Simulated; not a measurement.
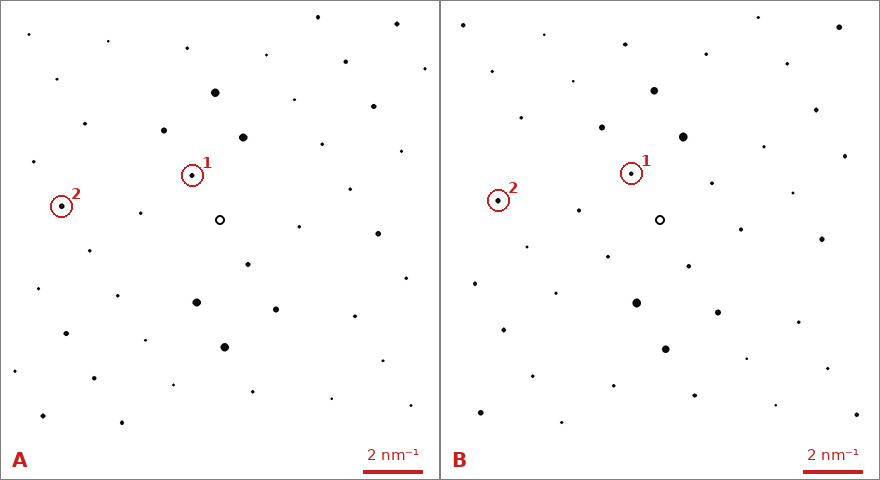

Kinematic electron diffraction patterns (200 kV, B = 0.5 Å², same scale) along [011] of the run's own cell, for the start and the end of one relaxation of Sb4Mo with DFT, PAW plane waves, r2scan. k mesh 4×4×3. The start is a generated model structure, and the relaxation ends in the nearest stationary point of its symmetry, not necessarily the ground state. Spot 1 is -1 0 0 and spot 2 is -2 -2 2 in both.

Start structure:

```
Mo Sb
1.0
     6.22475    0.00000    0.00000
     3.11238   -6.52527    0.00000
     2.40358    0.00000   -6.38109
Mo Sb
2 8
Direct
  0.06241 0.87518 0.75000
  0.93759 0.12482 0.25000
  0.36236 0.82282 0.32203
  0.81482 0.82282 0.17797
  0.63764 0.17718 0.67797
  0.18518 0.17718 0.82203
  0.49503 0.55770 0.81004
  0.94727 0.55770 0.68996
  0.50497 0.44230 0.18996
  0.05273 0.44230 0.31004
```

> Which pattern belongs to the start structure, and which to the relaxed one?

B is the start: its cell gives d(1) = 5.319 Å, d(2) = 1.780 Å and an angle of 51.2°. A is the relaxed structure, with d(1) = 5.511 Å (+3.6 %), d(2) = 1.827 Å (+2.6 %) and 53.0°.

> Name reflections whose intensity changes strongly on relaxation.

0 1 -1 fades out of sight; 1 0 0 goes from 5.3 to 9.8 % of the strongest spot.

> What did the relaxation do to the structure and the energy?

The volume changed by +3.6 % to 26.85 Å³ an atom; with the mean shift removed, the atoms moved by up to 0.21 Å relative to the cell; the space group stayed C2/c (No. 15); the free energy fell by 180 meV an atom. Relaxed cell: a = 6.453 Å, b = 7.283 Å, c = 6.763 Å, α = 81.45°, β = 70.39°, γ = 63.70°.

Run time: the run behind this (10 atoms in its input) took 5 min of wall time on 2 threads of Arm Neoverse V2, with a peak memory of 1.4 GiB. The command was `dft run input.yaml --threads 2 --pin off --max-ram 3584MiB --backend cpu --events-out ev --progress --plain --runs-dir out`. The host was shared with other jobs. The program was a development build.
